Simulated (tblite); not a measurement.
Frequency calculation of AlH2Cl2 (charge −1)

- system: AlH2Cl2, charge −1
- method: GFN2-xTB harmonic vibrations, gas phase (tblite 0.8.0)

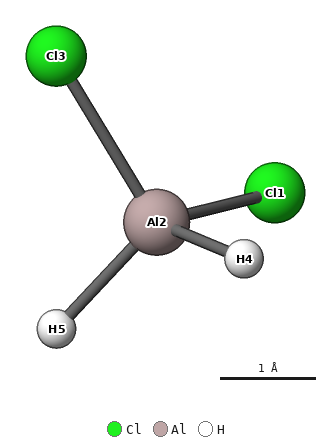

Fig. 1: The structure as given in the input (ball-and-stick view, seen at a tilt; atoms are numbered from 1 in the order of the input). Sticks mark near contacts. Bond lengths as drawn: Al–Cl 2.10 Å and Al–H 1.59 Å.

## Input
```
{"job": {"kind": "ir", "xc": "GFN2-xTB", "basis": "xTB"}, "charge": -1, "multiplicity": 1}
Cl    -1.695031    -0.900979     0.242493
Al     0.053288     0.069936    -0.406818
Cl     1.771117    -0.848549     0.385123
H      0.008916     1.565035     0.119533
H      0.119187    -0.043222    -1.986997
```

The first line tells a small driver script what to run in tblite; the rest is the geometry in Å.

Command:
```bash
OMP_NUM_THREADS=1 python <driver script> task.json out
```

## What the program printed
```
mode    cm-1     km/mol
  1     133.6      1.08
  2     409.2     12.68
  3     424.7     64.27
  4     458.7     33.08
  5     520.5      0.01
  6     692.4    875.04
  7     780.3    392.93
  8    1552.0    510.33
  9    1604.9    205.57
ZPE 39.334  H(298)-E 54.322  G(298)-E -34.089 kJ/mol  S 296.53 J/(mol K)
```

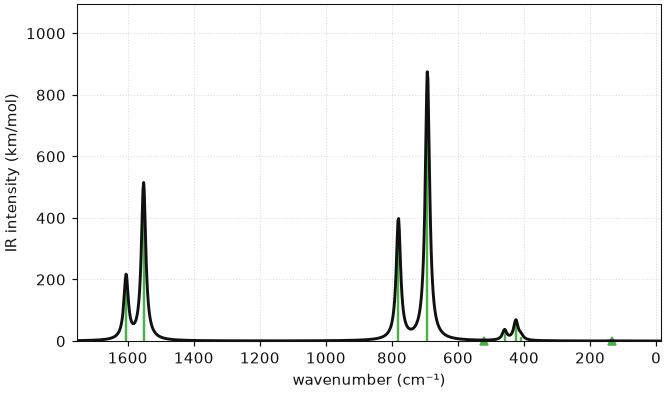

Fig. 2: Harmonic infrared spectrum, unscaled: sticks (degenerate modes added up, dark ones marked on the axis) with a Lorentzian envelope of 16 cm⁻¹ full width, scaled to the tallest stick. 9 modes from 134 to 1605 cm⁻¹, none imaginary. The strongest line is at 692 cm⁻¹ (875 km/mol). All modes, in cm⁻¹ (km/mol): 134 (1.1), 409 (12.7), 425 (64), 459 (33), 520 (0.0), 692 (875), 780 (393), 1552 (510), 1605 (206).

## Results in brief

```tsv
quantity	value
outcome	converged
total energy	−315.7276 eV
zero-point energy	9.4010 kcal/mol
hardware	1 CPU thread, shared host
peak memory	0.32 GiB
```

The GFN2-xTB harmonic vibrations run behind this (5 atoms in its input) took 0.18 s of wall time on one thread of Intel Xeon Platinum 8259CL. The machine was shared with other jobs.
